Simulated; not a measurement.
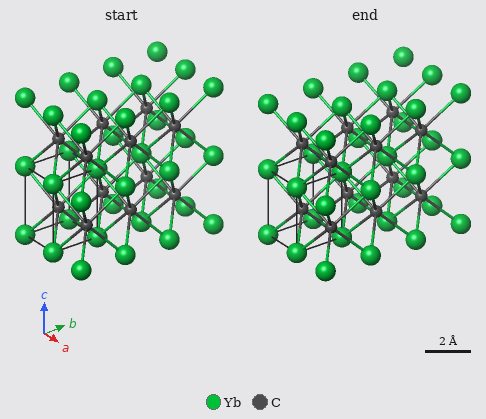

The structure of crystalline YbC (built on the WC type) before (left) and after (right) a relaxation, at one scale.

The picture is a ball-and-stick view of the cell of the calculation, repeated 2 × 3 × 2 with one cell outlined, seen slightly off an axis.

Theory: DFT PBE+U, scalar-relativistic, plane waves, PAW. Settings: plane-wave cutoff 420 eV; k-point mesh 10 × 10 × 10; occupations gaussian; smearing width 0.05 eV; U Yb 6.0 eV; collinear spin; cell relaxed at fixed volume; force threshold 0.04 eV/Å; at most 40 steps.

Question: What changed between the two?

Answer: The energy falls by 26.4 meV per cell of the calculation in 2 accepted moves (4 points after the start). All forces vanish by symmetry, so only the cell relaxes. The pressure goes from 12.47 to 13.12 GPa. The line search rejected the trial step at point 2 of the run. The SCF was repeated once at an unchanged geometry on a basis and grid sized afresh for the cell, which shifted the energy by 0.5 meV per cell of the calculation at most. The atoms keep their places relative to the cell (all moves are under 0.005 Å). The drawn cell changes at constant volume: a = b 3.265 → 3.342 Å (+2.4 %), c 3.186 → 3.041 Å (−4.6 %). Some distances before and after: Yb–Yb 3.186 → 3.041 Å, Yb–Yb 3.265 → 3.342 Å, C–Yb 2.468 → 2.457 Å. Among the angles between lasting bonds that change: C–Yb–C 80.4° → 76.5°, Yb–C–Yb 80.4° → 76.5°, Yb–C–Yb 82.8° → 85.7°. The space group stays P-6m2 (No. 187). The program noted that the starting moments weren't kept.

The PBE+U fixed-volume relaxation behind this (2 atoms in its input) took 43 s on 2 threads of Arm Neoverse V2, with a peak memory of 0.43 GiB. The command was `dft run input.yaml --threads 2 --pin off --max-ram 2662MiB --backend cpu --events-out ev --progress --plain --runs-dir out`. The host was shared, so the time is rough. The program was a development build.
